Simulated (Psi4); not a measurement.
## Run report: CH$_{4}$S$_{2}$, single-point calculation

System: CH$_{4}$S$_{2}$, SMILES CSS.
Method: wB97X-V/aug-cc-pVDZ, RKS (Psi4 1.11).

The geometry comes from this level: PBE0-D4/def2-TZVP.

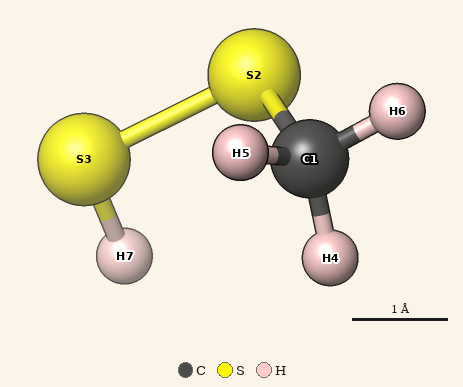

Fig. 1: The input geometry (ball-and-stick view, seen at a tilt; atoms are numbered from 1 in the order of the input).

### Key numbers

| quantity | value |
| --- | --- |
| outcome | converged |
| total energy | −836.771371 hartree |
| basis functions | 113 |
| HOMO | −9.31 eV |
| LUMO | 0.91 eV |
| dipole moment | 1.86 D |
| hardware | 1 thread of Intel Xeon (Granite Rapids), 64 GiB of memory available, shared host |
| wall time | 1.7 min |
| peak memory | 0.89 GiB |

### Input file (ch4s2.json)
```
{
 "schema_name": "qcschema_input",
 "schema_version": 1,
 "molecule": {
  "schema_name": "qcschema_molecule",
  "schema_version": 2,
  "symbols": ["C", "S", "S", "H", "H", "H", "H"],
  "geometry": [-1.43184548, 1.00344457, -0.4809353, 0.77611052, 0.59224017, 2.07983257, 3.66398998, -1.34567397, 0.43047961, -2.21192443, -0.80426744, -1.08489177, -0.53913886, 1.96399236, -2.06754935, -2.95269707, 2.18490135, 0.26418371, 2.81115658, -3.72313841, 0.77214209],
  "molecular_charge": 0,
  "molecular_multiplicity": 1,
  "fix_symmetry": "c1"
 },
 "driver": "energy",
 "model": {
  "method": "wb97x-v",
  "basis": "aug-cc-pVDZ"
 },
 "keywords": {
  "reference": "rks",
  "puream": true,
  "e_convergence": 1e-09,
  "d_convergence": 1e-08,
  "scf_type": "pk",
  "dft_radial_points": 99,
  "dft_spherical_points": 590
 }
}
```

Command:
```bash
psi4 --qcschema ch4s2.json -n 1 --memory 1600MB
```

### Output
```
Psi4 1.11 release

   => Loading Basis Set <=

    Name: AUG-CC-PVDZ
    Role: ORBITAL
    Keyword: BASIS

         ---------------------------------------------------------
                                   SCF
                              RKS Reference
                        1 Threads,   1525 MiB Core
         ---------------------------------------------------------

  ==> Geometry <==

    Molecular point group: c1
    Full point group: C1

    Geometry (in Bohr), charge = 0, multiplicity = 1:

       Center              X                  Y                   Z               Mass
    ------------   -----------------  -----------------  -----------------  -----------------
         C           -2.955586033028     1.158854504143    -1.385662799551    12.000000000000
         S           -0.747630033028     0.747650104143     1.175105070449    31.972071174400
         S            2.140249426972    -1.190264035857    -0.474247889551    31.972071174400
         H           -3.735664983028    -0.648857505857    -1.989619269551     1.007825032230
         H           -2.062879413028     2.119402294143    -2.972276849551     1.007825032230
         H           -4.476437623028     2.340311284143    -0.640543789551     1.007825032230
         H            1.287416026972    -3.567728475857    -0.132585409551     1.007825032230

  Running in c1 symmetry.

  Rotational constants: A =      0.57268  B =      0.14812  C =      0.12342 [cm^-1]
  Rotational constants: A =  17168.63000  B =   4440.65145  C =   3699.89969 [MHz]
  Nuclear repulsion =  150.145612622069592

  Charge       = 0
  Multiplicity = 1
  Electrons    = 42
  Nalpha       = 21
  Nbeta        = 21

  ==> Algorithm <==

  SCF Algorithm Type is PK.
  DIIS enabled.
  MOM disabled.
  Fractional occupation disabled.
  Guess Type is SAD.
  Energy threshold   = 1.00e-09
  Density threshold  = 1.00e-08
  Integral threshold = 1.00e-12

  ==> Primary Basis <==

  Basis Set: AUG-CC-PVDZ
    Blend: AUG-CC-PVDZ
    Number of shells: 51
    Number of basis functions: 113
    Number of Cartesian functions: 119
    Spherical Harmonics?: true
    Max angular momentum: 2

  ==> DFT Potential <==

   => LibXC <=

    Version 7.1.2

   => Composite Functional: WB97X-V <=

    wB97X-V Hyb-GGA Exchange-Correlation Functional

    Deriv               =              1
    GGA                 =           TRUE
    Meta                =          FALSE

    Exchange Hybrid     =           TRUE
    MP2 Hybrid          =          FALSE

   => Exchange-Correlation Functionals <=

    1.0000   wB97X-V range-separated functional

   => Exact (HF) Exchange <=

    0.8330            HF,LR [omega = 0.3000]
    0.1670               HF

   => LibXC Density Thresholds  <==

    XC_HYB_GGA_XC_WB97X_V:  1.00E-14

   => VV10 Non-Local Parameters <=

    VV10 B              =     6.0000E+00
    VV10 C              =     1.0000E-02

   => Molecular Quadrature <=

    Radial Scheme          =       TREUTLER
    Pruning Scheme         =           NONE
    Nuclear Scheme         =       TREUTLER

    Blocking Scheme        =         OCTREE
    BS radius alpha        =              1
    Pruning alpha          =              1
    Radial Points          =             99
    Spherical Points       =            590
    Total Points           =         392865
    Total Blocks           =           2861
    Max Points             =            256
    Max Functions          =            113
    Weights Tolerance      =       1.00E-15

  ==> Integral Setup <==

  Using in-core PK algorithm.
   Calculation information:
      Number of atoms:                   7
      Number of AO shells:              51
      Number of primitives:            159
      Number of atomic orbitals:       119
      Number of basis functions:       113

      Integral cutoff                 1.00e-12
      Number of threads:                 1

  Performing in-core PK
  Using 62239383 doubles for integral storage.
  We computed 878370 shell quartets total.
  Whereas there are 879801 unique shell quartets.

  Computing range-separated integrals for PK
  We computed 878370 wK shell quartets total.
  Whereas there are 879801 wK unique shell quartets.

  ==> DiskJK: Disk-Based J/K Matrices <==

    J tasked:                  Yes
    K tasked:                  Yes
    wK tasked:                 Yes
    Omega:               3.000E-01
    Memory [MiB]:             1029
    Schwarz Cutoff:          1E-12

  Cached 9.1% of DFT collocation blocks in 0.109 [GiB].

  Minimum eigenvalue in the overlap matrix is 5.6058872536E-04.
  Reciprocal condition number of the overlap matrix is 5.8551723609E-05.
    Using symmetric orthogonalization.

  ==> Pre-Iterations <==

  SCF Guess: Superposition of Atomic Densities via on-the-fly atomic UHF (no occupation information).

   -------------------------
    Irrep   Nso     Nmo
   -------------------------
     A        113     113
   -------------------------
    Total     113     113
   -------------------------

  ==> Iterations <==

                        Total Energy        Delta E     RMS |[F,P]|

   @RKS iter SAD:  -836.42840296282566   -8.36428e+02   0.00000e+00
   @RKS iter   1:  -836.66449803808598   -2.36095e-01   3.85127e-03 ADIIS/DIIS
   @RKS iter   2:  -836.72403979211447   -5.95418e-02   2.63623e-03 ADIIS/DIIS
   @RKS iter   3:  -836.77027732902968   -4.62375e-02   3.19669e-04 ADIIS/DIIS
   @RKS iter   4:  -836.77125577712411   -9.78448e-04   9.27787e-05 DIIS
   @RKS iter   5:  -836.77136457145525   -1.08794e-04   2.26625e-05 DIIS
   @RKS iter   6:  -836.77137031090876   -5.73945e-06   5.90493e-06 DIIS
   @RKS iter   7:  -836.77137093928809   -6.28379e-07   1.92918e-06 DIIS
   @RKS iter   8:  -836.77137100423033   -6.49422e-08   5.78843e-07 DIIS
   @RKS iter   9:  -836.77137101185838   -7.62805e-09   2.18286e-07 DIIS
   @RKS iter  10:  -836.77137101284006   -9.81686e-10   5.59773e-08 DIIS
   @RKS iter  11:  -836.77137101295841   -1.18348e-10   1.66318e-08 DIIS
   @RKS iter  12:  -836.77137101296751   -9.09495e-12   6.28089e-09 DIIS
  Energy and wave function converged.

  ==> Post-Iterations <==

   Electrons on quadrature grid:
      Ntotal   =   41.9999990895 ; deviation = -9.105e-07

    Orbital Energies [Eh]
    ---------------------

    Doubly Occupied:

       1A    -88.904990     2A    -88.903682     3A    -10.315401
       4A     -8.070136     5A     -8.068103     6A     -6.027583
       7A     -6.026192     8A     -6.022918     9A     -6.020820
      10A     -6.015757    11A     -6.013127    12A     -0.959689
      13A     -0.860794    14A     -0.738413    15A     -0.566530
      16A     -0.551078    17A     -0.526112    18A     -0.488113
      19A     -0.437138    20A     -0.358605    21A     -0.342310

    Virtual:

      22A      0.033516    23A      0.040439    24A      0.053917
      25A      0.061891    26A      0.062426    27A      0.094073
      28A      0.113650    29A      0.115643    30A      0.124978
      31A      0.133330    32A      0.139133    33A      0.152103
      34A      0.156551    35A      0.165395    36A      0.168559
      37A      0.178025    38A      0.201621    39A      0.217940
      40A      0.223775    41A      0.246603    42A      0.262193
      43A      0.274229    44A      0.306055    45A      0.322973
      46A      0.348372    47A      0.370812    48A      0.380407
      49A      0.410475    50A      0.415725    51A      0.418637
      52A      0.434567    53A      0.460806    54A      0.477012
      55A      0.479433    56A      0.498248    57A      0.503333
      58A      0.529326    59A      0.532088    60A      0.541519
      61A      0.564459    62A      0.574769    63A      0.596525
      64A      0.603013    65A      0.621453    66A      0.643572
      67A      0.645720    68A      0.659556    69A      0.708565
      70A      0.741516    71A      0.810430    72A      0.817550
      73A      0.858262    74A      0.872926    75A      0.891913
      76A      0.927107    77A      0.966806    78A      0.975220
      79A      0.977514    80A      1.014956    81A      1.039213
      82A      1.063017    83A      1.085575    84A      1.113401
      85A      1.127716    86A      1.136597    87A      1.166740
      88A      1.171554    89A      1.217557    90A      1.266132
      91A      1.293672    92A      1.305426    93A      1.356884
      94A      1.433014    95A      1.627639    96A      1.649187
      97A      1.668251    98A      1.717791    99A      1.748122
     100A      1.858657   101A      1.898243   102A      1.923476
     103A      1.968289   104A      2.034198   105A      2.035164
     106A      2.056767   107A      2.202455   108A      2.288460
     109A      2.343405   110A      2.354371   111A      2.621647
     112A      2.706575   113A      2.745249

    Final Occupation by Irrep:
              A
    DOCC [    21 ]
    NA   [    21 ]
    NB   [    21 ]

  @RKS Final Energy:  -836.77137101296751

   => Energetics <=

    Nuclear Repulsion Energy =            150.1456126220695921
    One-Electron Energy =               -1452.0145357098756449
    Two-Electron Energy =                 508.2488126072086061
    DFT Exchange-Correlation Energy =     -43.3219086137356939
    Empirical Dispersion Energy =           0.0000000000000000
    VV10 Nonlocal Energy =                  0.1706480813655686
    Total Energy =                       -836.7713710129675064

Computation Completed

Properties will be evaluated at   0.000000,   0.000000,   0.000000 [a0]

Properties computed using the SCF density matrix

 Multipole Moments:

 ------------------------------------------------------------------------------------
     Multipole            Electronic (a.u.)      Nuclear  (a.u.)        Total (a.u.)
 ------------------------------------------------------------------------------------

 L = 1.  Multiply by 2.5417464519 to convert [e a0] to [Debye]
 Dipole X            :          3.8576557           -4.4391719           -0.5815162
 Dipole Y            :         -0.3161417            0.1144317           -0.2017100
 Dipole Z            :          2.4384240           -2.8352872           -0.3968632
 Magnitude           :                                                    0.7323581

 ------------------------------------------------------------------------------------

	total time  =        103 seconds =       1.72 minutes

    Psi4 run time: 0:01:43.48
```

### File result.json
```
{
 "driver": "energy",
 "model": {
  "method": "wb97x-v",
  "basis": "aug-cc-pVDZ"
 },
 "success": true,
 "return_result": -836.7713710129675,
 "properties": {
  "calcinfo_nbasis": 113,
  "calcinfo_nmo": 113,
  "calcinfo_nalpha": 21,
  "calcinfo_nbeta": 21,
  "calcinfo_natom": 7,
  "nuclear_repulsion_energy": 150.1456126220696,
  "return_energy": -836.7713710129675,
  "scf_one_electron_energy": -1452.0145357098756,
  "scf_two_electron_energy": 508.2488126072086,
  "scf_vv10_energy": 0.17064808136556858,
  "scf_xc_energy": -43.321908613735694,
  "scf_dipole_moment": [-0.5815162198681136, -0.20170996453388568, -0.39686320811279874],
  "scf_total_energy": -836.7713710129675,
  "scf_iterations": 12
 }
}
```

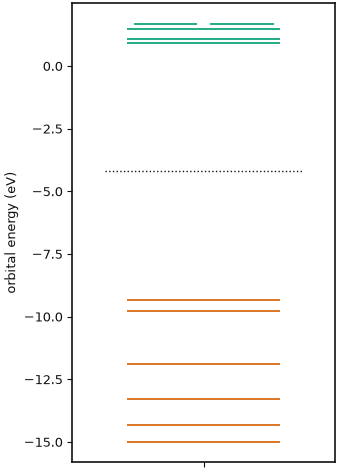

Fig. 2: Orbital energies near the frontier; the dotted line parts filled from empty levels, and levels within 0.02 eV of each other stand side by side. Highest filled −9.31 eV, lowest empty 0.91 eV, 10.22 eV apart.
